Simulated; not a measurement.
**CSe (SMILES [C][Se]): wB97X/cc-pVTZ**

Aim: the electronic atomisation energy of CSe at wB97X/cc-pVTZ, from 3 runs. 

The calculation is run with an electronic-structure code.

34 further runs of the same task are left out: 34 set aside as unsound or not needed.

## (1) The structure to begin with

CSe: 2 atoms, total charge 0, spin state singlet. As SMILES, `[C][Se]`. Geometry: relaxed at PBE0-D4/def2-TZVP.

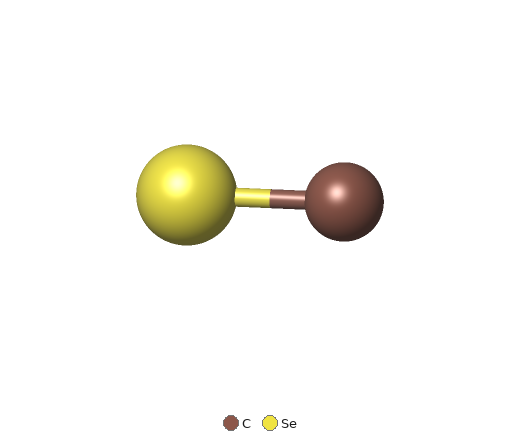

Viewed from a chosen angle; carbon brown, selenium yellow.

## (2) The energy at wB97X/cc-pVTZ

input.yaml reads:

```yaml
crystal:
  periodic: [false, false, false]
  atoms:
    - {symbol: C, position_ang: [0.000000, 0.000000, -0.008520]}
    - {symbol: Se, position_ang: [-0.000000, -0.000000, 1.662780]}
basis:
  gaussian:
    orbitals: cc-pVTZ
magnetization:
  spin_polarized: false
  initial_magnetization: 0
hamiltonian:
  xc: {name: wB97X}
accuracy: high
output: {orbitals: {seedname: orbitals}}
```

On the command line:

```
$ dft run input.yaml --threads 1 --pin off --max-ram 3480MiB --events-out events.jsonl --progress --plain --runs-dir runs
```

Log:

```text
Warning: RAYON_NUM_THREADS=1 ignored (pool sized by the plan → 1); use --threads N
Functional definition: wB97X
  name "wB97X"
  parameter omega = 0.3/bohr
  parameter cx = 0.157706
  parameter cx1 = 0.726479
  parameter cx2 = 1.04760
  parameter cx3 = -5.70635
  parameter cx4 = 13.2794
  parameter css1 = -4.33879
  parameter css2 = 18.2308
  parameter css3 = -31.7430
  parameter css4 = 17.2901
  parameter cos1 = 2.37031
  parameter cos2 = -11.3995
  parameter cos3 = 6.58405
  parameter cos4 = -3.78132
  exchange = spin_sum(e_x_unif_sr(omega)*poly(b97_u_x, 1 - cx, cx1, cx2, cx3, cx4)) + cx*exact_x_sr(omega)
      + exact_x_lr(omega)
  correlation = spin_sum(e_c_pw_same_spin*poly(b97_u_same, 1, css1, css2, css3, css4))
      + integral(e_c_pw_opposite_spin*poly(b97_u_opposite, 1, cos1, cos2, cos3, cos4))
981 factors; integrals over basis functions are off by at most 4.7e-9 eV
219 factors; integrals over basis functions are off by at most 1.3e-9 eV
mean field evaluation 1: about -66384.9918 eV, gradient 1.6e1 eV
mean field evaluation 2: about -66384.5191 eV, gradient 2.1e1 eV
mean field evaluation 4: about -66385.6146 eV, gradient 3.3e-1 eV
mean field evaluation 8: about -66385.6515 eV, gradient 1.6e-2 eV
mean field evaluation 16: about -66385.6515 eV, gradient 2.8e-6 eV
mean field -66385.65154395 eV, -2439.6276964292 hartree, gradient 4.6e-8 eV, S^2 0.000000; 0 other end points of the search recorded, 0 dependent functions left out
reference -66385.65154219 eV, -2439.6276963649 hartree; 20, 20 occupied and 53, 53 virtual orbitals, 981 factors
Total energy: -66385.65154219 eV, -2439.6276963649 hartree
```

It took 11 s on 1 thread of Arm Neoverse V1, shared host; peak memory 0.24 GiB.

## (3) The C atom, same level

in.yaml reads:

```yaml
crystal:
  periodic: [false, false, false]
  atoms:
    - symbol: C
      position_ang: [0.000000, 0.000000, 0.000000]
basis:
  gaussian: {orbitals: cc-pVTZ}
total_charge: 0
magnetization: {spin_polarized: true, initial_magnetization: 2}
hamiltonian: {xc: {name: wB97X}}
accuracy: high
```

Run the same way, it converges to -37.84516 Eh (log not shown).

## (4) The Se atom, same level

job.yaml reads:

```yaml
crystal:
  periodic: [false, false, false]
  atoms:
    - {symbol: Se, position_ang: [0.000000, 0.000000, 0.000000]}
basis:
  gaussian: {orbitals: cc-pVTZ}
accuracy: high
magnetization: {spin_polarized: true, initial_magnetization: 2}
hamiltonian: {xc: {name: wB97X}}
```

Run the same way, it converges to -2401.56495 Eh (log not shown).

## (5) What came out

Level: wB97X/cc-pVTZ.

| quantity | value |
| --- | --- |
| molecule: total energy | -2439.62770 Eh |
| molecule: HOMO energy | -11.00 eV |
| molecule: LUMO energy | -0.22 eV |
| molecule: HOMO–LUMO gap | 10.78 eV |
| C atom: total energy | -37.84516 Eh |
| C atom: ⟨S²⟩ | 2.005 |
| Se atom: total energy | -2401.56495 Eh |
| Se atom: ⟨S²⟩ | 2.003 |
| electronic atomisation energy | 5.921 eV |

In words: Taking the molecule apart into free atoms costs 5.92 eV (137 kcal/mol), before zero-point energy and without spin-orbit coupling.
